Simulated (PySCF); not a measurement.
# C₃H₆Se, SMILES `CCC=[Se]`: electronic structure

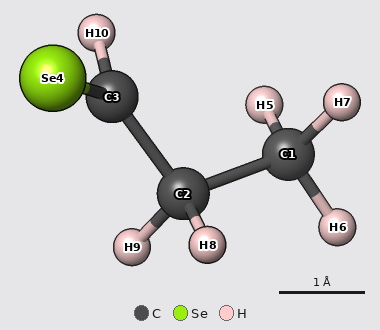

The molecule, with its atoms numbered as below. No frequency check shows the geometry to be a minimum.

Cartesian coordinates (Å):

```
C1       2.7928    0.2104    0.3082
C2       1.5836   -0.5390   -0.2509
C3       0.4130    0.3543   -0.4157
Se4     -1.2296   -0.0096    0.0748
H5       3.0629    1.0418   -0.3392
H6       3.6450   -0.4597    0.3852
H7       2.5701    0.6017    1.2980
H8       1.3257   -1.3846    0.3891
H9       1.8443   -0.9365   -1.2393
H10      0.6219    1.3105   -0.8885
```

### 1. Bonding charge

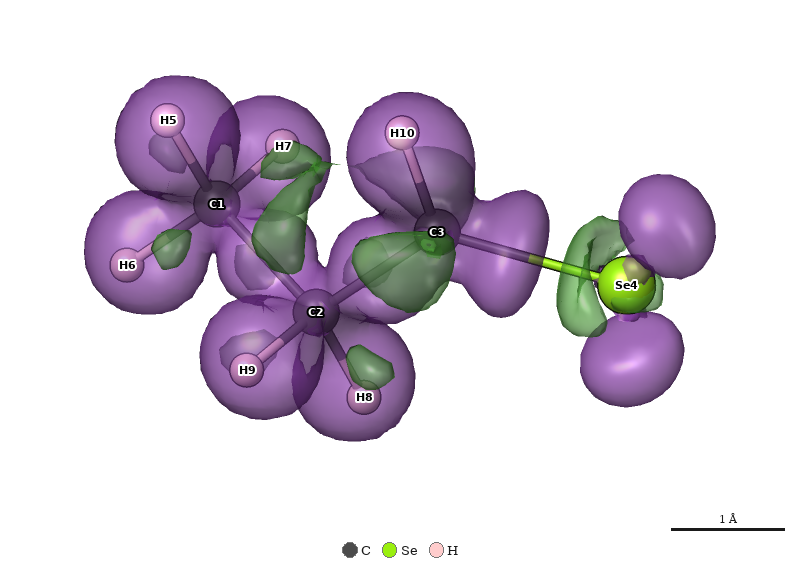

Deformation density (molecule less spherical, spin-averaged free atoms at the same positions), surfaces at ±0.09 e/Å³; purple: gain, green: loss.

PySCF calculation, ωB97X/6-311G**, gas phase; geometry: GFN2-xTB.

**Describe the bonding that the map shows.**

C3–H10: +0.78 e/Å³ at the bond critical point (bond length 1.09 Å, Mayer order 0.9). C2–H8: +0.73 e/Å³ at the bond critical point (bond length 1.09 Å, Mayer order 1.0). C1–H7: +0.71 e/Å³ at the bond critical point (bond length 1.09 Å, Mayer order 1.0). C1–H6: +0.71 e/Å³ at the bond critical point (bond length 1.09 Å, Mayer order 1.0). C1–H5: +0.70 e/Å³ at the bond critical point (bond length 1.09 Å, Mayer order 1.0). C2–H9: +0.69 e/Å³ at the bond critical point (bond length 1.10 Å, Mayer order 0.9). C2–C3: +0.54 e/Å³ at the bond critical point (bond length 1.48 Å, Mayer order 1.0). C1–C2: +0.44 e/Å³ at the bond critical point (bond length 1.53 Å, Mayer order 1.0). C3–Se4: +0.19 e/Å³ at the bond critical point (bond length 1.75 Å, Mayer order 1.9). In all, 2.4 electrons gather in the regions of gain relative to the promolecule.

**Where do the Hirshfeld charges lie?**

The highest Hirshfeld charge is on H9 (+0.06 e), the lowest on C1 (−0.12 e).

### 2. Bond critical points

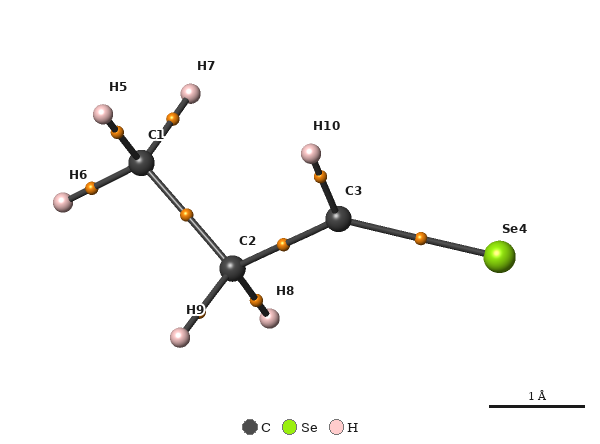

Molecular graph of the electron density (QTAIM): bond paths, bond critical points (orange), ring points (yellow, if any); weak paths are dashed.

**How many critical points of each kind are there, and does the count close?**

10 nuclei, 9 bond, 0 ring and 0 cage critical points: 10 − 9 + 0 − 0 = 1, as the Poincaré–Hopf relation requires.

**What does the calculation give at each kind of bond critical point?**

| bond | length (Å) | ρ (a.u.) | ∇²ρ (a.u.) | ε | H (a.u.) |
| --- | --- | --- | --- | --- | --- |
| C3–H10 | 1.087 | 0.285 | −1.00 | 0.01 | −0.285 |
| C2–H8 | 1.091 | 0.279 | −0.95 | 0.01 | −0.278 |
| C1–H7 | 1.087 | 0.278 | −0.94 | 0.01 | −0.280 |
| C1–H6 | 1.087 | 0.278 | −0.94 | 0.01 | −0.279 |
| C1–H5 | 1.088 | 0.277 | −0.94 | 0.01 | −0.279 |
| C2–H9 | 1.097 | 0.271 | −0.90 | 0.00 | −0.269 |
| C2–C3 | 1.482 | 0.268 | −0.69 | 0.02 | −0.240 |
| C1–C2 | 1.529 | 0.240 | −0.55 | 0.01 | −0.195 |
| C3–Se4 | 1.753 | 0.196 | −0.04 | 0.17 | −0.155 |

**What kind of interaction is C1–H7?**

Shared-shell (covalent): ρ = 0.278, ∇²ρ = −0.94, H = −0.280 a.u.

### 3. Local ionisation energy

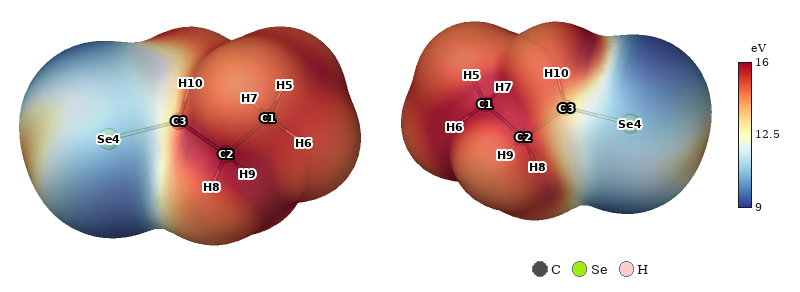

Average local ionisation energy on the surface of electron density 0.001 a.u. (back view left, front view right).

**Locate the minima of the map.**

The lowest value is 9.2 eV, 2.4 Å from Se4. Further minima include 9.2 eV, about equally far (2.4 Å) from Se4 and H8; 14.2 eV, 1.4 Å from H9; 14.4 eV, 1.4 Å from H10. For comparison, the highest occupied orbital lies at −8.4 eV.

### 4. Excited states

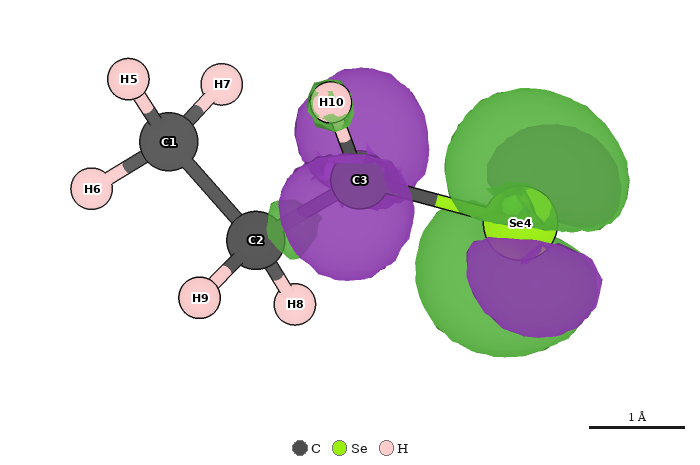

Unrelaxed difference density of T₁ less the ground state (TDA triplet states), ±0.04 e/Å³; purple: gain, green: loss.

Method: M06-2X/def2-SVPD; geometry: GFN2-xTB; program: PySCF.

**How does the charge move on excitation?**

0.75 e is displaced in all, of which about 0.4 e passes between atoms: Se4 (0.39 e) loses electrons and C3 (0.32 e) gains them. The state: 1.59 eV (781 nm), spin-forbidden from the singlet ground state; the leading pair carries 100 %; hole on Se4 (86 %) and C3 (6 %), electron on Se4 (47 %) and C3 (38 %); their centroids lie 0.8 Å apart.

Of two timed runs behind this (inputs of 10 atoms), the shorter took 41 s of wall time and the longer 16 min, on one thread of Intel Xeon at 2.5 GHz (Skylake/Cascade Lake). The hosts were shared with other jobs.
